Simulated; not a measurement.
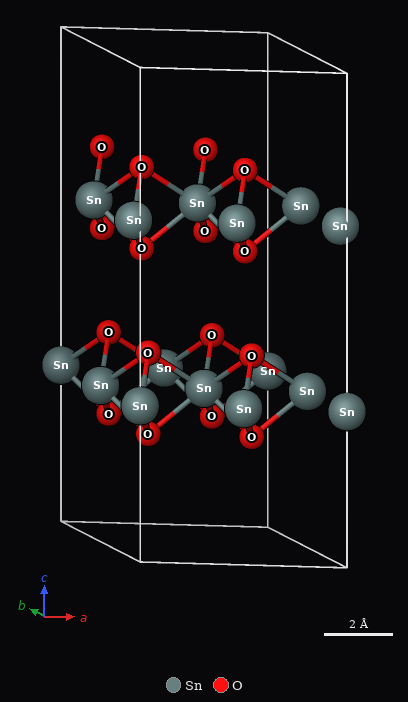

*The structure as given in the input (ball-and-stick view of the 2 × 2 repeat of the cell, with the vacuum cut short, seen slightly off an axis).*

Near neighbours in the crystal (not all of them lie inside the picture): Sn has 6 O at 2.17 Å; O has 3 Sn at 2.17 Å.

Run report: SnO₂, geometry relaxation (part 1 of 2)

SnO₂ (slab, 6 atoms in the cell), computed with DFT PBE+D3(BJ), scalar-relativistic, plane waves, PAW, PAW set soft_1, no spin polarisation.

The input holds or restrains some coordinates.

Output
```
Engine: dft, aarch64-unknown-linux-gnu
Pseudopotentials: kind: paw
Pseudopotential: Sn, paw, valence charge 14, recommended cutoff 420 eV (normal), [file]
Pseudopotential: O, paw, valence charge 6, recommended cutoff 420 eV (normal), [file]
Functional definition: PBE
  parameter kappa = 0.804
  parameter beta = 0.06672455060314922
  exchange = pbe_x(kappa = kappa, mu = beta*pi^2/3)
  correlation = pbe_c(beta = beta)
Crystal: 6 atoms, lattice volume = 185.390 Å³
Basis set: ecut = 420 eV, 3615 PW (Γ), exchange–correlation on 48×48×300 points (8 copies of the dense FFT grid, shifted against one another)
Bands: 32, of which v1, the nominal top of the filled ones, is band 26 counted from 1 (25 counted from 0)
Symmetry: 1 space group operations
k-points: 41 of 81 (time reversal used)
Non-local potential: Sn, projectors of the file, l = 0: 2, l = 1: 2, l = 2: 2, l = 3: 1
Non-local potential: O, projectors of the file, l = 0: 2, l = 1: 2, l = 2: 1
PAW form: soft (Blöchl's): semilocal exchange-correlation on the pseudo side does not see the compensation charge
PAW one-centre angular grid: Sn, 590 points (default); XC on 64 Gauss nodes
PAW one-centre angular grid: O, 110 points (default); XC on 64 Gauss nodes
Initial density: superposition of atomic densities (neutral atoms: chi_scale 0, normalization atom)
Initial wavefunctions: pseudopotential atomic-orbital guess
Functional: x = pbe(κ = 0.804, μ = 0.2195149727645171), c = pbe(β = 0.06672455060314922)
SCF iter   1: F=—  HF=-14321.020653 eV  |F-HF|=—  |Δ(HF+E_count)|=         —  Δρ=9.98e-2  dr2=2.23e1  ethr=3.10e-3  p=0.000 e·Å  D=6.65e-8 V/Å  ΔV_dip=-0.00 eV  dr2_dipole=1.36e-8  V_vac-E_F(+/−)=9.49/9.49 eV  ⟨swp⟩=7.9  Hψ=6752  notcnv=0
efield: sawtooth ramp at fractional position 0.8586 (placed from the atoms, in the widest stretch of the axis that holds none; the zero of the levels goes with the place), width 0.0400; the density the first Hamiltonian is built on has a dipole p = 0.000 e·Å; the dipole correction subtracts the counter field D = 6.65e-8 V/Å, which shifts the + side's vacuum level by -0.00 eV against the − side's; the planar-averaged density in the ramp window peaks in size at 1.8e-6 e/Å³
preconditioner: auto → none  [insulator: Δε(μ)=2.264 eV  Ē_g=17.765 eV  σ=0.050 eV  W_gap=1.00  n_scr=14 (ndim 8)  ℏωp=19.7 eV  f_vac=0.536  D(μ)=0.00/eV (n_scr^D=0)  ε∞_Penn≈2.2]
SCF iter   2: F=—  HF=-14317.994630 eV  |F-HF|=—  |Δ(HF+E_count)|=    3.03e0  Δρ=8.51e-2  dr2=1.10e1  ethr=3.10e-3  p=0.000 e·Å  D=8.17e-5 V/Å  ΔV_dip=-0.00 eV  dr2_dipole=8.67e-7  V_vac-E_F(+/−)=7.63/7.63 eV  ⟨swp⟩=4.0  Hψ=4075  notcnv=0  defer=80
preconditioner: auto → LDOS  [insulator: Δε(μ)=0.348 eV  Ē_g=18.147 eV  σ=0.050 eV  W_gap=0.66  n_scr=14 (ndim 8)  ℏωp=19.7 eV  f_vac=0.556  D(μ)=2.21/eV (n_scr^D=10)  ε∞_Penn≈2.2  β→1.0]
SCF iter   3: F=—  HF=-14315.163593 eV  |F-HF|=—  |Δ(HF+E_count)|=    2.83e0  Δρ=9.29e-3  dr2=9.49e-2  ethr=3.10e-3  p=-0.000 e·Å  D=-1.83e-4 V/Å  ΔV_dip=0.00 eV  dr2_dipole=8.95e-8  V_vac-E_F(+/−)=8.36/8.36 eV  ⟨swp⟩=4.2  Hψ=3676  notcnv=0  defer=77
SCF iter   4: F=—  HF=-14315.158307 eV  |F-HF|=—  |Δ(HF+E_count)|=   5.29e-3  Δρ=1.53e-3  dr2=5.72e-3  ethr=1.83e-4  p=-0.000 e·Å  D=-7.76e-5 V/Å  ΔV_dip=0.00 eV  dr2_dipole=2.43e-8  V_vac-E_F(+/−)=8.19/8.19 eV  ⟨swp⟩=2.5  Hψ=2375  notcnv=0  defer=78
SCF iter   5: F=—  HF=-14315.156676 eV  |F-HF|=—  |Δ(HF+E_count)|=   1.63e-3  Δρ=5.18e-4  dr2=3.75e-4  ethr=1.10e-5  p=-0.001 e·Å  D=-8.05e-4 V/Å  ΔV_dip=0.02 eV  dr2_dipole=2.96e-6  V_vac-E_F(+/−)=8.15/8.13 eV  ⟨swp⟩=2.9  Hψ=2492  notcnv=0  defer=78
SCF iter   6: F=—  HF=-14315.156787 eV  |F-HF|=—  |Δ(HF+E_count)|=   1.11e-4  Δρ=3.66e-4  dr2=2.47e-4  ethr=7.21e-7  p=-0.000 e·Å  D=-1.80e-4 V/Å  ΔV_dip=0.00 eV  dr2_dipole=2.07e-7  V_vac-E_F(+/−)=8.13/8.13 eV  ⟨swp⟩=3.7  Hψ=2911  notcnv=0  defer=78
SCF iter   7: F=—  HF=-14315.156745 eV  |F-HF|=—  |Δ(HF+E_count)|=   4.16e-5  Δρ=6.39e-5  dr2=6.61e-6  ethr=4.75e-7  p=-0.000 e·Å  D=-3.96e-4 V/Å  ΔV_dip=0.01 eV  dr2_dipole=7.50e-7  V_vac-E_F(+/−)=8.13/8.12 eV  ⟨swp⟩=2.2  Hψ=1727  notcnv=0  defer=78
SCF iter   8: F=—  HF=-14315.156774 eV  |F-HF|=—  |Δ(HF+E_count)|=   2.85e-5  Δρ=2.17e-5  dr2=1.87e-6  ethr=1.27e-8  p=-0.000 e·Å  D=-3.62e-4 V/Å  ΔV_dip=0.01 eV  dr2_dipole=6.52e-7  V_vac-E_F(+/−)=8.13/8.13 eV  ⟨swp⟩=3.6  Hψ=2921  notcnv=0  defer=78
SCF iter   9: F=—  HF=-14315.156774 eV  |F-HF|=—  |Δ(HF+E_count)|=   2.77e-7  Δρ=1.30e-5  dr2=1.24e-6  ethr=3.60e-9  p=-0.000 e·Å  D=-3.29e-4 V/Å  ΔV_dip=0.01 eV  dr2_dipole=5.36e-7  V_vac-E_F(+/−)=8.13/8.13 eV  ⟨swp⟩=1.2  Hψ=1331  notcnv=0  defer=78
SCF iter  10: F=—  HF=-14315.156774 eV  |F-HF|=—  |Δ(HF+E_count)|=   8.23e-9  Δρ=1.09e-5  dr2=7.80e-7  ethr=2.38e-9  p=-0.000 e·Å  D=-2.57e-4 V/Å  ΔV_dip=0.01 eV  dr2_dipole=3.39e-7  V_vac-E_F(+/−)=8.13/8.13 eV  ⟨swp⟩=1.2  Hψ=1243  notcnv=0  defer=78
SCF iter  11: F=-14315.156774 eV  HF=-14315.156774 eV  |F-HF|=3.24e-8  |Δ(HF+E_count)|=   9.94e-8  Δρ=9.07e-6  dr2=1.85e-7  ethr=4.33e-10  p=-0.000 e·Å  D=-6.00e-5 V/Å  ΔV_dip=0.00 eV  dr2_dipole=1.81e-8  V_vac-E_F(+/−)=8.13/8.13 eV  ⟨swp⟩=15.3  Hψ=8111  notcnv=0
SCF 1 converged in 11 iterations: F = -14315.156774 eV  dr2 = 1.85e-7
  greatest PAW one-centre occupation: 0.995 electrons in one spin orbital (limit 2), on the Sn atom at site 3 (counted from 0), in its partial waves of l = 2
relax step   1: F+E_penalty+E_count = -14315.15677409 eV  Δ(F+E_penalty+E_count) = +0.000e0 eV  max|allowed force component| = 8.830e-3 eV/Å  Δτ_max = 0.0000 Å  (11 SCF iters, dr2 threshold 2.25e-7 eV, accepted)
Initial density: handed on by an earlier stage of this run
Initial wavefunctions: those handed on with the density
iter 1 solved again at ethr=4.51e-5 eV; its pass at ethr=3.10e-3 eV (dr2=2.35e-2 eV) is discarded
SCF iter   1: F=—  HF=-14315.161157 eV  |F-HF|=—  |Δ(HF+E_count)|=         —  Δρ=4.91e-3  dr2=2.31e-2  ethr=4.51e-5  p=-0.000 e·Å  D=-5.98e-5 V/Å  ΔV_dip=0.00 eV  dr2_dipole=3.09e-4  V_vac-E_F(+/−)=8.13/8.13 eV  ⟨swp⟩=2.0  Hψ=5275  notcnv=0  defer=78
efield: sawtooth ramp at fractional position 0.8586 (handed on by an earlier solve), width 0.0400; the density the first Hamiltonian is built on has a dipole p = -0.000 e·Å; the dipole correction subtracts the counter field D = -5.98e-5 V/Å, which shifts the + side's vacuum level by +0.00 eV against the − side's; the planar-averaged density in the ramp window peaks in size at 2.0e-6 e/Å³
preconditioner: auto → none  [insulator: Δε(μ)=0.412 eV  Ē_g=17.815 eV  σ=0.050 eV  W_gap=1.00  n_scr=14 (ndim 8)  ℏωp=19.7 eV  f_vac=0.564  D(μ)=0.00/eV (n_scr^D=0)  ε∞_Penn≈2.2]
SCF iter   2: F=—  HF=-14315.167686 eV  |F-HF|=—  |Δ(HF+E_count)|=   6.53e-3  Δρ=5.67e-3  dr2=9.26e-2  ethr=4.45e-5  p=-0.013 e·Å  D=-1.23e-2 V/Å  ΔV_dip=0.28 eV  dr2_dipole=9.31e-3  V_vac-E_F(+/−)=8.33/8.05 eV  ⟨swp⟩=3.0  Hψ=2086  notcnv=0  defer=78  recentre
SCF iter   3: F=—  HF=-14315.160452 eV  |F-HF|=—  |Δ(HF+E_count)|=   7.23e-3  Δρ=3.78e-3  dr2=2.49e-2  ethr=4.45e-5  p=0.007 e·Å  D=6.60e-3 V/Å  ΔV_dip=-0.15 eV  dr2_dipole=2.02e-3  V_vac-E_F(+/−)=8.02/8.17 eV  ⟨swp⟩=3.0  Hψ=2273  notcnv=0  defer=78
SCF iter   4: F=—  HF=-14315.157522 eV  |F-HF|=—  |Δ(HF+E_count)|=   2.93e-3  Δρ=2.04e-3  dr2=2.72e-3  ethr=4.45e-5  p=0.000 e·Å  D=4.54e-4 V/Å  ΔV_dip=-0.01 eV  dr2_dipole=6.02e-7  V_vac-E_F(+/−)=8.12/8.13 eV  ⟨swp⟩=2.0  Hψ=1452  notcnv=0  defer=78
SCF iter   5: F=—  HF=-14315.157540 eV  |F-HF|=—  |Δ(HF+E_count)|=   1.79e-5  Δρ=6.01e-4  dr2=1.06e-3  ethr=5.24e-6  p=0.001 e·Å  D=1.44e-3 V/Å  ΔV_dip=-0.03 eV  dr2_dipole=3.50e-5  V_vac-E_F(+/−)=8.12/8.15 eV  ⟨swp⟩=2.5  Hψ=1984  notcnv=0  defer=78
SCF iter   6: F=—  HF=-14315.157448 eV  |F-HF|=—  |Δ(HF+E_count)|=   9.14e-5  Δρ=2.08e-4  dr2=1.19e-4  ethr=2.03e-6  p=-0.001 e·Å  D=-7.06e-4 V/Å  ΔV_dip=0.02 eV  dr2_dipole=2.32e-5  V_vac-E_F(+/−)=8.14/8.12 eV  ⟨swp⟩=2.0  Hψ=1364  notcnv=0  defer=78
SCF iter   7: F=—  HF=-14315.157435 eV  |F-HF|=—  |Δ(HF+E_count)|=   1.37e-5  Δρ=1.04e-4  dr2=7.44e-6  ethr=2.29e-7  p=0.000 e·Å  D=1.04e-4 V/Å  ΔV_dip=-0.00 eV  dr2_dipole=2.95e-9  V_vac-E_F(+/−)=8.13/8.13 eV  ⟨swp⟩=2.1  Hψ=1802  notcnv=0  defer=78
SCF iter   8: F=—  HF=-14315.157455 eV  |F-HF|=—  |Δ(HF+E_count)|=   2.01e-5  Δρ=3.68e-5  dr2=2.50e-6  ethr=1.43e-8  p=0.000 e·Å  D=9.20e-5 V/Å  ΔV_dip=-0.00 eV  dr2_dipole=8.21e-8  V_vac-E_F(+/−)=8.13/8.13 eV  ⟨swp⟩=2.7  Hψ=2432  notcnv=0  defer=78
SCF iter   9: F=—  HF=-14315.157455 eV  |F-HF|=—  |Δ(HF+E_count)|=   3.05e-7  Δρ=9.64e-6  dr2=7.66e-8  ethr=4.81e-9  p=0.000 e·Å  D=1.20e-4 V/Å  ΔV_dip=-0.00 eV  dr2_dipole=1.70e-10  V_vac-E_F(+/−)=8.13/8.13 eV  ⟨swp⟩=2.7  Hψ=2186  notcnv=0  defer=78
SCF iter  10: F=-14315.157455 eV  HF=-14315.157455 eV  |F-HF|=9.62e-10  |Δ(HF+E_count)|=   9.89e-9  Δρ=1.73e-6  dr2=2.73e-9  ethr=1.73e-11  p=0.000 e·Å  D=1.39e-4 V/Å  ΔV_dip=-0.00 eV  dr2_dipole=1.34e-10  V_vac-E_F(+/−)=8.13/8.13 eV  ⟨swp⟩=14.0  Hψ=8711  notcnv=0
SCF 2 converged in 10 iterations: F = -14315.157455 eV  dr2 = 2.73e-9
relax step   2: F+E_penalty+E_count = -14315.15745457 eV  Δ(F+E_penalty+E_count) = -6.805e-4 eV  max|allowed force component| = 1.554e-2 eV/Å  Δτ_max = 0.0578 Å  (10 SCF iters, accepted)
SCF iter   1: F=—  HF=-14315.157558 eV  |F-HF|=—  |Δ(HF+E_count)|=         —  Δρ=7.13e-4  dr2=4.91e-4  ethr=9.18e-6  p=0.000 e·Å  D=1.39e-4 V/Å  ΔV_dip=-0.00 eV  dr2_dipole=1.17e-5  V_vac-E_F(+/−)=8.13/8.13 eV  ⟨swp⟩=2.5  Hψ=3103  notcnv=0  defer=78
efield: sawtooth ramp at fractional position 0.8586 (handed on by an earlier solve), width 0.0400; the density the first Hamiltonian is built on has a dipole p = 0.000 e·Å; the dipole correction subtracts the counter field D = 1.39e-4 V/Å, which shifts the + side's vacuum level by -0.00 eV against the − side's; the planar-averaged density in the ramp window peaks in size at 1.9e-6 e/Å³
preconditioner: auto → none  [insulator: Δε(μ)=0.409 eV  Ē_g=17.813 eV  σ=0.050 eV  W_gap=1.00  n_scr=14 (ndim 8)  ℏωp=19.7 eV  f_vac=0.564  D(μ)=0.00/eV (n_scr^D=0)  ε∞_Penn≈2.2]
SCF iter   2: F=—  HF=-14315.157715 eV  |F-HF|=—  |Δ(HF+E_count)|=   1.58e-4  Δρ=8.55e-4  dr2=2.07e-3  ethr=9.44e-7  p=-0.002 e·Å  D=-2.25e-3 V/Å  ΔV_dip=0.05 eV  dr2_dipole=2.99e-4  V_vac-E_F(+/−)=8.16/8.11 eV  ⟨swp⟩=2.3  Hψ=2334  notcnv=0  defer=78  recentre
SCF iter   3: F=—  HF=-14315.157537 eV  |F-HF|=—  |Δ(HF+E_count)|=   1.78e-4  Δρ=5.43e-4  dr2=4.78e-4  ethr=9.44e-7  p=0.001 e·Å  D=1.09e-3 V/Å  ΔV_dip=-0.02 eV  dr2_dipole=5.26e-5  V_vac-E_F(+/−)=8.11/8.14 eV  ⟨swp⟩=3.0  Hψ=2112  notcnv=0  defer=78
SCF iter   4: F=—  HF=-14315.157479 eV  |F-HF|=—  |Δ(HF+E_count)|=   5.85e-5  Δρ=2.90e-4  dr2=5.44e-5  ethr=9.19e-7  p=0.000 e·Å  D=1.16e-4 V/Å  ΔV_dip=-0.00 eV  dr2_dipole=8.26e-8  V_vac-E_F(+/−)=8.12/8.13 eV  ⟨swp⟩=1.4  Hψ=1250  notcnv=0  defer=78
SCF iter   5: F=—  HF=-14315.157483 eV  |F-HF|=—  |Δ(HF+E_count)|=   4.81e-6  Δρ=8.23e-5  dr2=1.93e-5  ethr=1.05e-7  p=0.000 e·Å  D=1.45e-4 V/Å  ΔV_dip=-0.00 eV  dr2_dipole=1.72e-7  V_vac-E_F(+/−)=8.13/8.13 eV  ⟨swp⟩=3.3  Hψ=2393  notcnv=0  defer=78
SCF iter   6: F=—  HF=-14315.157484 eV  |F-HF|=—  |Δ(HF+E_count)|=   3.25e-7  Δρ=3.61e-5  dr2=2.11e-6  ethr=3.71e-8  p=-0.000 e·Å  D=-4.97e-5 V/Å  ΔV_dip=0.00 eV  dr2_dipole=3.07e-7  V_vac-E_F(+/−)=8.13/8.13 eV  ⟨swp⟩=1.4  Hψ=1272  notcnv=0  defer=78
SCF iter   7: F=—  HF=-14315.157503 eV  |F-HF|=—  |Δ(HF+E_count)|=   1.97e-5  Δρ=1.75e-5  dr2=4.22e-7  ethr=4.05e-9  p=0.000 e·Å  D=4.93e-5 V/Å  ΔV_dip=-0.00 eV  dr2_dipole=2.10e-8  V_vac-E_F(+/−)=8.13/8.13 eV  ⟨swp⟩=2.5  Hψ=1897  notcnv=0  defer=78
SCF iter   8: F=—  HF=-14315.157503 eV  |F-HF|=—  |Δ(HF+E_count)|=   1.92e-8  Δρ=4.63e-6  dr2=2.69e-8  ethr=8.12e-10  p=0.000 e·Å  D=1.99e-5 V/Å  ΔV_dip=-0.00 eV  dr2_dipole=6.90e-10  V_vac-E_F(+/−)=8.13/8.13 eV  ⟨swp⟩=2.3  Hψ=1862  notcnv=0  defer=78
SCF iter   9: F=-14315.157503 eV  HF=-14315.157503 eV  |F-HF|=7.79e-10  |Δ(HF+E_count)|=   2.47e-9  Δρ=1.34e-6  dr2=2.12e-9  ethr=2.90e-11  p=0.000 e·Å  D=1.95e-5 V/Å  ΔV_dip=-0.00 eV  dr2_dipole=9.42e-11  V_vac-E_F(+/−)=8.13/8.13 eV  ⟨swp⟩=12.9  Hψ=6870  notcnv=0
SCF 3 converged in 9 iterations: F = -14315.157503 eV  dr2 = 2.12e-9
relax step   3: F+E_penalty+E_count = -14315.15750336 eV  Δ(F+E_penalty+E_count) = -4.879e-5 eV  max|allowed force component| = 1.281e-3 eV/Å  Δτ_max = 0.0085 Å  (9 SCF iters, accepted)
```

Run time: a run of the PBE+D3(BJ) relaxation behind this (6 atoms in its input) took 3.3 min (wall time) on one thread of Arm Neoverse N1, with a peak memory of 0.48 GiB. Command: `dft run input.yaml --threads 1 --pin off --max-ram 3072MiB --backend cpu --events-out ev --progress --plain --runs-dir out`. The host was shared, so the time is rough. The program was a development build.
